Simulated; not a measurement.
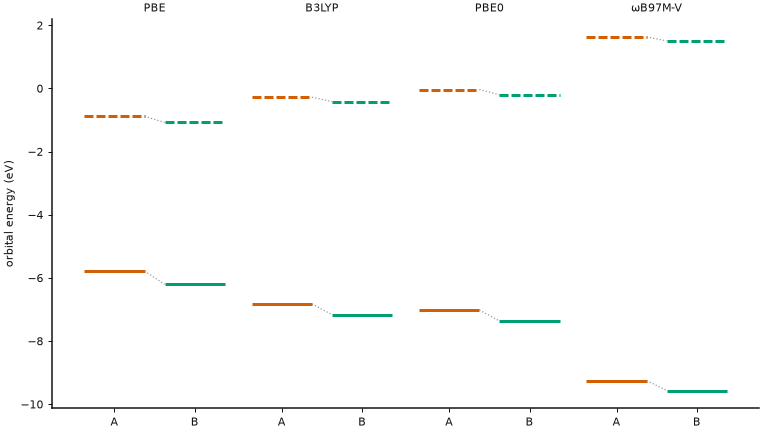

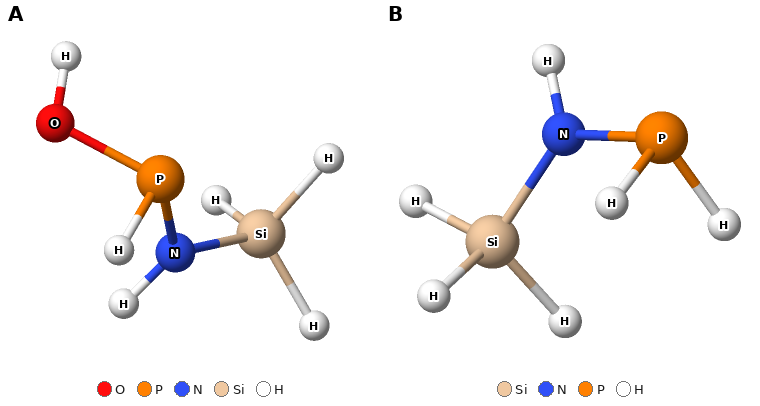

One change: A, SiPNH₆O (SMILES OPN[SiH3], trivalent P–OH tautomer), becomes B, SiPNH₆ (SMILES [SiH3]NP). OH on P is replaced by H. HOMO (solid) and LUMO (dashed) computed in def2-TZVPP at PBE0-D4/def2-TZVP geometries, both minima by their frequencies, gas phase. Empty levels above zero depend strongly on the basis.

Question: What does the change do to HOMO and LUMO?

Answer: PBE: the HOMO falls by 0.42 eV, the LUMO falls by 0.19 eV, and the separation goes from 4.90 to 5.13 eV. B3LYP: the HOMO falls by 0.34 eV, the LUMO falls by 0.14 eV, and the separation goes from 6.55 to 6.75 eV. PBE0: the HOMO falls by 0.35 eV, the LUMO falls by 0.17 eV, and the separation goes from 6.98 to 7.16 eV. ωB97M-V: the HOMO falls by 0.32 eV, the LUMO falls by 0.13 eV, and the separation goes from 10.88 to 11.07 eV.

Question: Do the functionals agree on the effect?

Answer: They agree on the direction for both levels; the HOMO shift lies between −0.42 and −0.32 eV and the LUMO shift between −0.19 and −0.13 eV, while the separations themselves differ by up to 6.0 eV between functionals.

Caveats: one conformer of each flexible molecule.
